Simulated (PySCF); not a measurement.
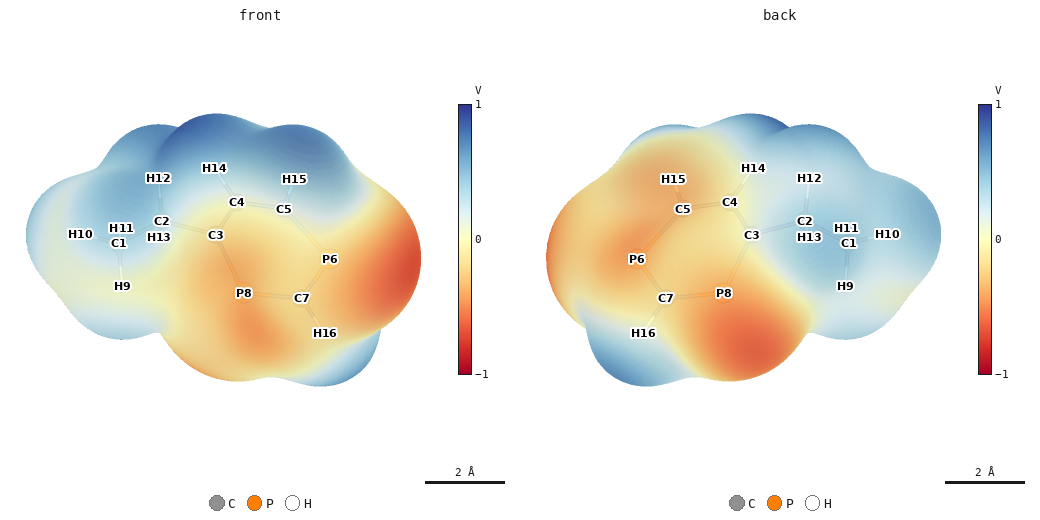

Figure. C6H8P2. The molecular electrostatic potential painted on the density surface at 0.001 e/bohr³, seen from the front and from behind; red is negative and blue positive.

Geometry: GFN2-xTB.

Method: PBE0/def2-SVPD, SCF density, gas phase (PySCF).

| atom | x (Å) | y (Å) | z (Å) |
| --- | --- | --- | --- |
| C | -2.1494 | -0.7587 | 0.4950 |
| C | -1.3713 | -0.3865 | -0.7679 |
| C | 0.0658 | -0.0884 | -0.4257 |
| C | 0.3923 | 1.1934 | -0.0178 |
| C | 1.6270 | 1.6662 | 0.3805 |
| P | 3.1234 | 0.7990 | 0.4973 |
| C | 2.6682 | -0.7902 | -0.0063 |
| P | 1.1584 | -1.4482 | -0.5240 |
| H | -1.7049 | -1.6371 | 0.9601 |
| H | -3.1865 | -0.9783 | 0.2526 |
| H | -2.1240 | 0.0580 | 1.2138 |
| H | -1.8336 | 0.4860 | -1.2364 |
| H | -1.4194 | -1.2209 | -1.4725 |
| H | -0.4218 | 1.9132 | -0.0164 |
| H | 1.6856 | 2.7120 | 0.6604 |
| H | 3.4826 | -1.5105 | -0.0040 |

Question: Where is the surface potential most negative and most positive?

Answer: The most negative region (about −0.7 V, or −16 kcal/mol for a unit charge) lies over P6, the most positive (about +0.8 V, or +18 kcal/mol for a unit charge) over H14 and H15.

Timing: the TDDFT PBE0/def2-SVPD run behind this (16 atoms in its input) took 48 s on one thread of Arm Neoverse V1, with a peak memory of 0.95 GiB. The host was shared, so the time is rough.
